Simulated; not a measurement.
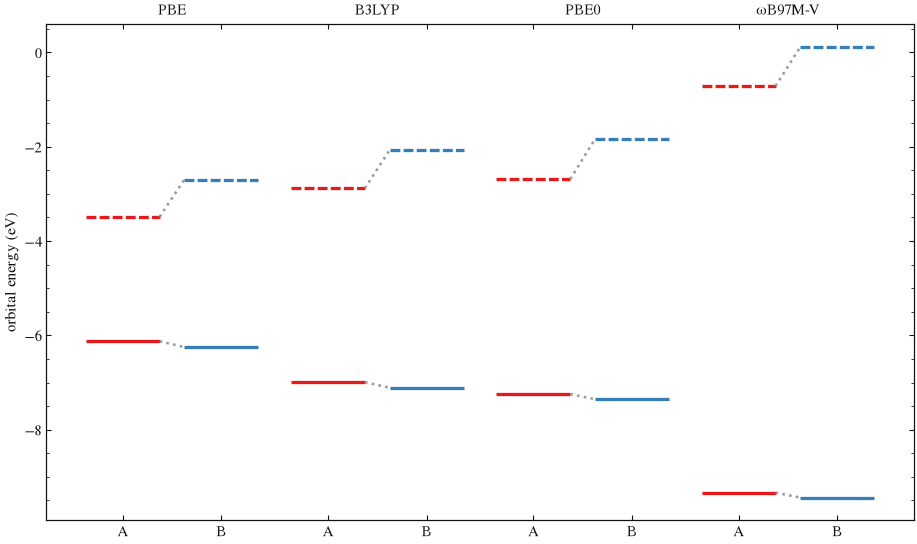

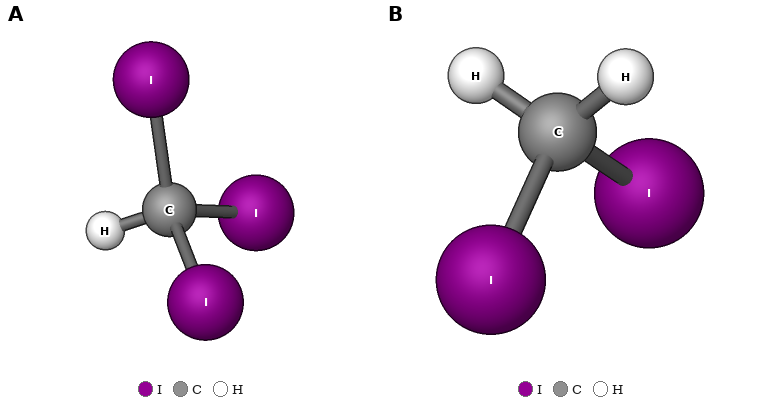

One change: A, CHI₃ (SMILES IC(I)I), becomes B, CH₂I₂ (SMILES ICI). I on C is replaced by H. HOMO (solid) and LUMO (dashed) computed in def2-TZVPP at PBE0-D4/def2-TZVP geometries, both minima by their frequencies, gas phase. Empty levels above zero depend strongly on the basis.

What does the change do to HOMO and LUMO?

PBE: the HOMO falls by 0.13 eV, the LUMO rises by 0.79 eV, and the separation goes from 2.64 to 3.55 eV. B3LYP: the HOMO falls by 0.12 eV, the LUMO rises by 0.81 eV, and the separation goes from 4.11 to 5.04 eV. PBE0: the HOMO falls by 0.11 eV, the LUMO rises by 0.84 eV, and the separation goes from 4.56 to 5.51 eV. ωB97M-V: the HOMO falls by 0.10 eV, the LUMO rises by 0.83 eV, and the separation goes from 8.62 to 9.56 eV.

Do the functionals agree on the effect?

They agree on the direction for both levels; the HOMO shift lies between −0.13 and −0.10 eV and the LUMO shift between 0.79 and 0.84 eV, while the separations themselves differ by up to 6.0 eV between functionals.

Caveats: core potentials past krypton; spin-orbit coupling is left out, and with I it can shift these values.
